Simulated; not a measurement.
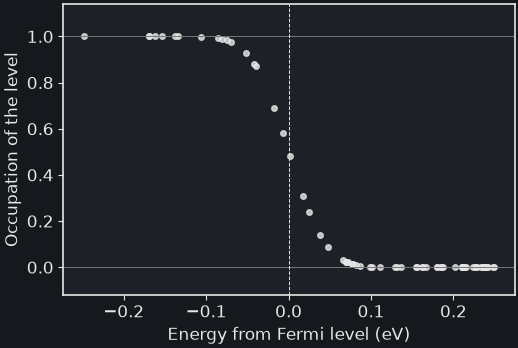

Occupations of the one-electron levels of the k mesh against their energy, from a run on ThCl₃, space group Fm-3m (No. 225), 4 atoms in the cell, with the program.

Name the smearing function and its width.

Answer. Gaussian smearing with a width of 0.05 eV. The occupations stay between 0 and 1 and die off fast, as an error function; the slope at the Fermi level is 1/(√π × width).

Timing: the run behind this (4 atoms in its input) took 10 s of wall time on 2 threads of Arm Neoverse N1, with a peak memory of 0.41 GiB. The host was shared with other jobs. The program was a development build.
